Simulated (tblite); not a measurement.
Run report: C3H9BF2Si, geometry relaxation (part 2 of 4)

Continued. System: C3H9BF2Si. Method: GFN2-xTB geometry optimisation, gas phase (tblite 0.8.0). It belongs to a series of runs on one base structure; here: constitutional isomer.

Geometry of the input (Å):
```
C  2.1074  -0.0835  0.3699
C  0.7032  -0.6991  0.2258
C  -0.3014  0.2587  -0.3943
Si -1.9053  -0.6357  -0.8065
B  -0.6601  1.4903  0.5705
F  -1.2048  1.2570  1.8805
F  -0.3845  2.8464  0.1283
H  2.0826  0.7870  1.0734
H  2.8107  -0.8400  0.7737
H  2.4643  0.2569  -0.6160
H  0.3534  -1.0416  1.2346
H  0.8022  -1.6092  -0.4057
H  0.0905  0.6586  -1.3433
H  -2.4826  -1.1883  0.4354
H  -2.8602  0.2955  -1.4209
H  -1.6229  -1.7439  -1.7168
```

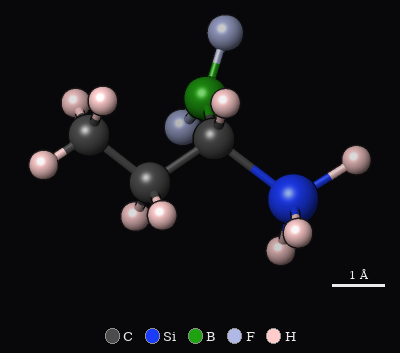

**Figure 1.** The geometry at step 21 of the log (ball-and-stick view, seen at a tilt).

**Trajectory as extended XYZ, continued**
```
16
Properties=species:S:1:pos:R:3:forces:R:3 step=13 energy=-640.58910
C     2.0943   -0.0924    0.3729    0.0280   0.0210   0.0160
C     0.7104   -0.7156    0.2252    0.0350  -0.0280   0.0570
C    -0.2898    0.2832   -0.3808   -0.0190  -0.0630  -0.0150
Si   -1.9345   -0.6322   -0.7846   -0.0210  -0.0100  -0.0330
B    -0.6158    1.4869    0.5584    0.0310   0.0000   0.0020
F    -1.1047    1.3332    1.7804    0.0660  -0.0210  -0.0070
F    -0.4991    2.7580    0.2089   -0.0570  -0.0180  -0.0430
H     2.0546    0.7618    1.0456   -0.0080   0.0180   0.0230
H     2.8043   -0.8133    0.7721   -0.0150  -0.0210   0.0080
H     2.4648    0.2557   -0.5889   -0.0060  -0.0170  -0.0280
H     0.3547   -1.0324    1.2056   -0.0210  -0.0350   0.0500
H     0.7843   -1.6061   -0.4052   -0.0180   0.0420  -0.0160
H     0.1402    0.6391   -1.3213   -0.0660   0.0610  -0.0130
H    -2.5129   -1.1937    0.4406    0.0420   0.0480  -0.0660
H    -2.8755    0.2902   -1.4264    0.0250  -0.0120   0.0290
H    -1.5832   -1.7133   -1.7139    0.0040   0.0360   0.0360
16
Properties=species:S:1:pos:R:3:forces:R:3 step=14 energy=-640.59056
C     2.0932   -0.0938    0.3728    0.0410   0.0340   0.0230
C     0.7102   -0.7164    0.2254    0.0300  -0.0320   0.0540
C    -0.2886    0.2825   -0.3800    0.0040  -0.0050  -0.0070
Si   -1.9322   -0.6284   -0.7835   -0.0630  -0.0330  -0.0400
B    -0.6132    1.4881    0.5576    0.0230  -0.0320  -0.0100
F    -1.0923    1.3303    1.7825    0.0610  -0.0030   0.0130
F    -0.5111    2.7590    0.2037   -0.0530  -0.0160  -0.0390
H     2.0491    0.7602    1.0446    0.0080   0.0370   0.0350
H     2.8046   -0.8122    0.7737   -0.0180  -0.0270   0.0080
H     2.4646    0.2549   -0.5884   -0.0080  -0.0190  -0.0310
H     0.3543   -1.0354    1.2040   -0.0290  -0.0300   0.0890
H     0.7825   -1.6055   -0.4040   -0.0090  -0.0040  -0.0560
H     0.1418    0.6367   -1.3204   -0.0620   0.0690  -0.0330
H    -2.5155   -1.1918    0.4375    0.0440   0.0420  -0.0460
H    -2.8772    0.2885   -1.4252    0.0240   0.0050   0.0210
H    -1.5778   -1.7078   -1.7115    0.0060   0.0140   0.0180
16
Properties=species:S:1:pos:R:3:forces:R:3 step=15 energy=-640.59224
C     2.0926   -0.0948    0.3731    0.0340   0.0340   0.0280
C     0.7104   -0.7180    0.2267    0.0090  -0.0270   0.0330
C    -0.2871    0.2813   -0.3793    0.0290   0.0550   0.0040
Si   -1.9306   -0.6246   -0.7830   -0.0750  -0.0390  -0.0390
B    -0.6097    1.4890    0.5564    0.0040  -0.0550  -0.0190
F    -1.0765    1.3269    1.7852    0.0590   0.0170   0.0340
F    -0.5264    2.7597    0.1970   -0.0480  -0.0260  -0.0320
H     2.0428    0.7593    1.0440    0.0320   0.0490   0.0390
H     2.8046   -0.8114    0.7758   -0.0140  -0.0260   0.0100
H     2.4641    0.2534   -0.5885   -0.0120  -0.0200  -0.0190
H     0.3532   -1.0394    1.2037   -0.0240  -0.0180   0.1020
H     0.7803   -1.6049   -0.4038    0.0060  -0.0450  -0.0800
H     0.1425    0.6353   -1.3200   -0.0530   0.0620  -0.0430
H    -2.5178   -1.1887    0.4331    0.0330   0.0260  -0.0050
H    -2.8788    0.2868   -1.4235    0.0110   0.0350   0.0020
H    -1.5712   -1.7011   -1.7085    0.0100  -0.0240  -0.0150
16
Properties=species:S:1:pos:R:3:forces:R:3 step=16 energy=-640.59396
C     2.0925   -0.0953    0.3740    0.0080   0.0180   0.0310
C     0.7108   -0.7203    0.2287   -0.0180  -0.0140   0.0010
C    -0.2851    0.2805   -0.3788    0.0370   0.0810   0.0090
Si   -1.9301   -0.6212   -0.7832   -0.0470  -0.0250  -0.0310
B    -0.6059    1.4891    0.5550   -0.0210  -0.0550  -0.0150
F    -1.0586    1.3240    1.7886    0.0580   0.0340   0.0470
F    -0.5437    2.7597    0.1895   -0.0430  -0.0420  -0.0250
H     2.0369    0.7592    1.0443    0.0560   0.0450   0.0300
H     2.8043   -0.8111    0.7783   -0.0080  -0.0160   0.0130
H     2.4635    0.2516   -0.5889   -0.0170  -0.0210   0.0050
H     0.3517   -1.0438    1.2053   -0.0080   0.0010   0.0730
H     0.7779   -1.6049   -0.4050    0.0220  -0.0590  -0.0700
H     0.1423    0.6351   -1.3204   -0.0410   0.0440  -0.0390
H    -2.5196   -1.1851    0.4285    0.0160   0.0030   0.0430
H    -2.8804    0.2858   -1.4217   -0.0090   0.0660  -0.0210
H    -1.5641   -1.6945   -1.7057    0.0120  -0.0630  -0.0510
16
Properties=species:S:1:pos:R:3:forces:R:3 step=17 energy=-640.59562
C     2.0925   -0.0954    0.3755   -0.0230  -0.0060   0.0280
C     0.7109   -0.7230    0.2307   -0.0350   0.0030  -0.0290
C    -0.2827    0.2806   -0.3784    0.0220   0.0590   0.0030
Si   -1.9306   -0.6185   -0.7840    0.0000  -0.0040  -0.0220
B    -0.6027    1.4885    0.5536   -0.0430  -0.0330   0.0020
F    -1.0405    1.3221    1.7925    0.0580   0.0440   0.0530
F    -0.5610    2.7587    0.1823   -0.0390  -0.0530  -0.0190
H     2.0325    0.7601    1.0451    0.0730   0.0280   0.0130
H     2.8039   -0.8111    0.7809   -0.0020  -0.0020   0.0150
H     2.4625    0.2495   -0.5893   -0.0220  -0.0210   0.0330
H     0.3501   -1.0479    1.2081    0.0130   0.0210   0.0150
H     0.7761   -1.6058   -0.4075    0.0340  -0.0420  -0.0320
H     0.1414    0.6359   -1.3216   -0.0260   0.0230  -0.0240
H    -2.5210   -1.1816    0.4252    0.0020  -0.0150   0.0770
H    -2.8820    0.2862   -1.4204   -0.0210   0.0850  -0.0390
H    -1.5572   -1.6895   -1.7040    0.0080  -0.0840  -0.0720
16
Properties=species:S:1:pos:R:3:forces:R:3 step=18 energy=-640.59737
C     2.0922   -0.0956    0.3776   -0.0470  -0.0300   0.0200
C     0.7106   -0.7259    0.2322   -0.0370   0.0200  -0.0500
C    -0.2801    0.2816   -0.3781   -0.0110   0.0030  -0.0120
Si   -1.9312   -0.6161   -0.7854    0.0380   0.0090  -0.0150
B    -0.6004    1.4873    0.5523   -0.0570  -0.0010   0.0260
F    -1.0213    1.3213    1.7973    0.0580   0.0470   0.0540
F    -0.5789    2.7565    0.1748   -0.0370  -0.0550  -0.0160
H     2.0297    0.7616    1.0462    0.0790   0.0000  -0.0070
H     2.8034   -0.8112    0.7837    0.0000   0.0110   0.0180
H     2.4611    0.2469   -0.5890   -0.0220  -0.0190   0.0550
H     0.3488   -1.0515    1.2113    0.0290   0.0380  -0.0560
H     0.7749   -1.6073   -0.4107    0.0390  -0.0070   0.0190
H     0.1400    0.6375   -1.3235   -0.0090   0.0030  -0.0030
H    -2.5221   -1.1784    0.4233   -0.0010  -0.0220   0.0840
H    -2.8839    0.2883   -1.4199   -0.0180   0.0840  -0.0450
H    -1.5502   -1.6861   -1.7037   -0.0040  -0.0810  -0.0720
16
Properties=species:S:1:pos:R:3:forces:R:3 step=19 energy=-640.59943
C     2.0909   -0.0962    0.3805   -0.0510  -0.0430   0.0090
C     0.7095   -0.7287    0.2331   -0.0220   0.0340  -0.0570
C    -0.2773    0.2828   -0.3781   -0.0540  -0.0610  -0.0290
Si   -1.9315   -0.6134   -0.7874    0.0480   0.0060  -0.0120
B    -0.5988    1.4856    0.5514   -0.0610   0.0340   0.0510
F    -0.9982    1.3215    1.8039    0.0550   0.0470   0.0480
F    -0.6002    2.7528    0.1659   -0.0390  -0.0490  -0.0120
H     2.0283    0.7633    1.0474    0.0730  -0.0310  -0.0240
H     2.8026   -0.8112    0.7873   -0.0020   0.0180   0.0210
H     2.4590    0.2435   -0.5875   -0.0150  -0.0120   0.0630
H     0.3478   -1.0547    1.2139    0.0330   0.0490  -0.1190
H     0.7744   -1.6092   -0.4140    0.0390   0.0320   0.0700
H     0.1380    0.6396   -1.3256    0.0100  -0.0140   0.0190
H    -2.5233   -1.1750    0.4228    0.0080  -0.0170   0.0610
H    -2.8863    0.2924   -1.4202    0.0060   0.0610  -0.0380
H    -1.5425   -1.6840   -1.7048   -0.0270  -0.0530  -0.0520
16
Properties=species:S:1:pos:R:3:forces:R:3 step=21 energy=-640.60460
C     2.0857   -0.1001    0.3881    0.0130  -0.0160  -0.0200
C     0.7062   -0.7327    0.2320    0.0280   0.0440  -0.0300
C    -0.2746    0.2833   -0.3790   -0.1080  -0.1000  -0.0310
Si   -1.9311   -0.6076   -0.7936   -0.0200  -0.0410  -0.0120
B    -0.5982    1.4813    0.5514   -0.0420   0.0630   0.0630
F    -0.9375    1.3258    1.8227    0.0460   0.0480   0.0190
F    -0.6555    2.7404    0.1437   -0.0500  -0.0240   0.0090
H     2.0296    0.7653    1.0488    0.0190  -0.0610  -0.0200
H     2.8003   -0.8103    0.7977   -0.0170  -0.0080   0.0280
H     2.4531    0.2344   -0.5802    0.0300   0.0140   0.0080
H     0.3467   -1.0598    1.2131   -0.0150   0.0400  -0.1360
H     0.7758   -1.6119   -0.4179    0.0310   0.0560   0.0950
H     0.1329    0.6440   -1.3291    0.0400  -0.0350   0.0490
H    -2.5244   -1.1671    0.4240    0.0450   0.0120  -0.0390
H    -2.8905    0.3058   -1.4229    0.0880  -0.0270   0.0000
H    -1.5262   -1.6818   -1.7104   -0.0890   0.0340   0.0160
16
Properties=species:S:1:pos:R:3:forces:R:3 step=22 energy=-640.60739
C     2.0830   -0.1027    0.3917    0.0580   0.0150  -0.0320
C     0.7048   -0.7330    0.2303    0.0380   0.0360  -0.0060
C    -0.2759    0.2815   -0.3800   -0.0850  -0.0470  -0.0070
Si   -1.9314   -0.6058   -0.7972   -0.0580  -0.0590  -0.0120
B    -0.5989    1.4794    0.5524   -0.0270   0.0450   0.0380
F    -0.9044    1.3304    1.8329    0.0390   0.0460   0.0050
F    -0.6860    2.7327    0.1329   -0.0540  -0.0080   0.0210
H     2.0315    0.7647    1.0489   -0.0140  -0.0440   0.0050
H     2.7986   -0.8099    0.8038   -0.0240  -0.0350   0.0260
H     2.4507    0.2298   -0.5755    0.0650   0.0290  -0.0420
H     0.3460   -1.0611    1.2088   -0.0550   0.0200  -0.0720
H     0.7777   -1.6118   -0.4173    0.0280   0.0260   0.0540
H     0.1311    0.6454   -1.3292    0.0380  -0.0370   0.0490
H    -2.5236   -1.1629    0.4243    0.0510   0.0170  -0.0730
H    -2.8903    0.3128   -1.4247    0.1130  -0.0600   0.0120
H    -1.5203   -1.6806   -1.7135   -0.1130   0.0560   0.0340
16
Properties=species:S:1:pos:R:3:forces:R:3 step=23 energy=-640.61010
C     2.0814   -0.1050    0.3943    0.0820   0.0400  -0.0390
C     0.7040   -0.7324    0.2283    0.0300   0.0220   0.0140
C    -0.2788    0.2790   -0.3810   -0.0310   0.0260   0.0260
Si   -1.9327   -0.6050   -0.8007   -0.0610  -0.0560  -0.0060
B    -0.5998    1.4779    0.5537   -0.0190   0.0220   0.0060
F    -0.8721    1.3361    1.8422    0.0340   0.0430  -0.0080
F    -0.7163    2.7253    0.1238   -0.0540  -0.0010   0.0310
H     2.0328    0.7631    1.0490   -0.0370  -0.0130   0.0310
H     2.7965   -0.8101    0.8101   -0.0280  -0.0570   0.0160
H     2.4498    0.2262   -0.5718    0.0950   0.0360  -0.0780
H     0.3442   -1.0618    1.2032   -0.0830   0.0000   0.0120
H     0.7800   -1.6113   -0.4157    0.0250  -0.0140  -0.0020
H     0.1305    0.6458   -1.3280    0.0220  -0.0340   0.0380
H    -2.5223   -1.1588    0.4234    0.0400   0.0080  -0.0750
H    -2.8882    0.3181   -1.4263    0.1080  -0.0680   0.0090
H    -1.5168   -1.6782   -1.7158   -0.1240   0.0450   0.0270
16
Properties=species:S:1:pos:R:3:forces:R:3 step=24 energy=-640.61283
C     2.0814   -0.1065    0.3959    0.0750   0.0490  -0.0380
C     0.7039   -0.7314    0.2265    0.0110   0.0030   0.0270
C    -0.2823    0.2765   -0.3816    0.0370   0.0850   0.0530
Si   -1.9349   -0.6054   -0.8040   -0.0210  -0.0260   0.0080
B    -0.6008    1.4767    0.5549   -0.0140  -0.0010  -0.0220
F    -0.8408    1.3432    1.8505    0.0280   0.0340  -0.0140
F    -0.7463    2.7180    0.1166   -0.0520   0.0100   0.0320
H     2.0335    0.7613    1.0496   -0.0460   0.0170   0.0460
H     2.7940   -0.8114    0.8163   -0.0290  -0.0640  -0.0010
H     2.4510    0.2236   -0.5698    0.1110   0.0340  -0.0830
H     0.3408   -1.0622    1.1978   -0.0870  -0.0130   0.0810
H     0.7826   -1.6108   -0.4141    0.0210  -0.0430  -0.0510
H     0.1307    0.6455   -1.3260   -0.0020  -0.0250   0.0190
H    -2.5203   -1.1550    0.4213    0.0130  -0.0150  -0.0460
H    -2.8839    0.3219   -1.4278    0.0750  -0.0500  -0.0090
H    -1.5162   -1.6751   -1.7176   -0.1210   0.0060  -0.0020
16
Properties=species:S:1:pos:R:3:forces:R:3 step=25 energy=-640.61546
C     2.0825   -0.1074    0.3970    0.0400   0.0370  -0.0260
C     0.7041   -0.7311    0.2253   -0.0060  -0.0170   0.0340
C    -0.2847    0.2749   -0.3815    0.0890   0.1020   0.0660
Si   -1.9373   -0.6055   -0.8069    0.0460   0.0170   0.0250
B    -0.6015    1.4758    0.5556   -0.0220   0.0250  -0.0140
F    -0.8053    1.3510    1.8592    0.0270   0.0350  -0.0620
F    -0.7812    2.7110    0.1091   -0.0440  -0.0280   0.0520
H     2.0321    0.7597    1.0510   -0.0380   0.0320   0.0400
H     2.7909   -0.8137    0.8230   -0.0290  -0.0510  -0.0250
H     2.4543    0.2213   -0.5691    0.1100   0.0220  -0.0520
H     0.3357   -1.0632    1.1938   -0.0600  -0.0150   0.1080
H     0.7852   -1.6113   -0.4136    0.0130  -0.0420  -0.0690
H     0.1317    0.6444   -1.3238   -0.0240  -0.0120  -0.0020
H    -2.5190   -1.1512    0.4182   -0.0180  -0.0430  -0.0010
H    -2.8788    0.3248   -1.4295    0.0290  -0.0170  -0.0340
H    -1.5164   -1.6707   -1.7192   -0.1100  -0.0440  -0.0400
16
Properties=species:S:1:pos:R:3:forces:R:3 step=26 energy=-640.61695
C     2.0861   -0.1059    0.3960   -0.0200   0.0060  -0.0040
C     0.7052   -0.7286    0.2248   -0.0240  -0.0390   0.0310
C    -0.2885    0.2742   -0.3804    0.1270   0.0580   0.0480
Si   -1.9399   -0.6098   -0.8095    0.1350   0.0780   0.0510
B    -0.6051    1.4751    0.5572    0.0300  -0.0960  -0.0880
F    -0.7913    1.3623    1.8599    0.0020  -0.0400   0.1280
F    -0.7959    2.7034    0.1121   -0.0710   0.1810  -0.0680
H     2.0356    0.7589    1.0535   -0.0260   0.0350   0.0160
H     2.7870   -0.8184    0.8259   -0.0180  -0.0220  -0.0500
H     2.4616    0.2220   -0.5708    0.0820   0.0010   0.0100
H     0.3299   -1.0606    1.1918   -0.0010  -0.0130   0.0990
H     0.7898   -1.6104   -0.4130   -0.0070  -0.0150  -0.0600
H     0.1305    0.6447   -1.3204   -0.0400   0.0060  -0.0290
H    -2.5143   -1.1512    0.4169   -0.0580  -0.0690   0.0480
H    -2.8695    0.3262   -1.4325   -0.0330   0.0210  -0.0570
H    -1.5287   -1.6729   -1.7227   -0.0790  -0.0910  -0.0750
16
Properties=species:S:1:pos:R:3:forces:R:3 step=27 energy=-640.61797
C     2.0867   -0.1077    0.3987   -0.0730  -0.0330   0.0270
C     0.7045   -0.7322    0.2246   -0.0130  -0.0420   0.0280
C    -0.2859    0.2748   -0.3783    0.1200   0.0160   0.0380
Si   -1.9403   -0.6049   -0.8128    0.1840   0.1010   0.0580
B    -0.6039    1.4739    0.5566   -0.0450   0.1960   0.1060
F    -0.7145    1.3737    1.8783    0.0100   0.0490  -0.2700
F    -0.8721    2.6923    0.0934   -0.0040  -0.1970   0.1370
H     2.0278    0.7577    1.0564    0.0040   0.0100  -0.0270
H     2.7812   -0.8222    0.8381   -0.0140   0.0170  -0.0770
H     2.4687    0.2167   -0.5693    0.0480  -0.0230   0.0940
H     0.3199   -1.0660    1.1897    0.0710   0.0030   0.0470
H     0.7922   -1.6138   -0.4165   -0.0270   0.0370  -0.0230
H     0.1327    0.6423   -1.3189   -0.0470   0.0260  -0.0480
H    -2.5165   -1.1445    0.4111   -0.0750  -0.0900   0.0790
H    -2.8645    0.3320   -1.4363   -0.0640   0.0510  -0.0770
H    -1.5235   -1.6631   -1.7262   -0.0760  -0.1220  -0.0940
16
Properties=species:S:1:pos:R:3:forces:R:3 step=28 energy=-640.62113
C     2.0861   -0.1066    0.3970   -0.0380  -0.0180   0.0140
C     0.7047   -0.7318    0.2258    0.0020  -0.0210   0.0180
C    -0.2838    0.2763   -0.3783    0.0720   0.0020   0.0170
Si   -1.9374   -0.6055   -0.8093    0.1080   0.0530   0.0360
B    -0.6038    1.4753    0.5563    0.0010   0.0680   0.0010
F    -0.7560    1.3665    1.8675    0.0080   0.0030  -0.0300
F    -0.8321    2.7001    0.1037   -0.0440  -0.0130   0.0240
H     2.0298    0.7590    1.0549   -0.0030   0.0030  -0.0160
H     2.7842   -0.8203    0.8301   -0.0080   0.0000  -0.0470
H     2.4667    0.2198   -0.5701    0.0440  -0.0130   0.0610
H     0.3253   -1.0639    1.1935    0.0450   0.0010   0.0320
H     0.7899   -1.6127   -0.4163   -0.0180   0.0280  -0.0120
H     0.1317    0.6431   -1.3207   -0.0250   0.0150  -0.0300
H    -2.5175   -1.1496    0.4147   -0.0410  -0.0580   0.0310
H    -2.8686    0.3283   -1.4351   -0.0180   0.0170  -0.0470
H    -1.5269   -1.6690   -1.7250   -0.0820  -0.0670  -0.0520
```

Timing: the GFN2-xTB geometry optimisation behind this (16 atoms in its input) took 0.31 s of wall time on one thread of Arm Neoverse V2, with a peak memory of 0.18 GiB. The host was shared with other jobs.
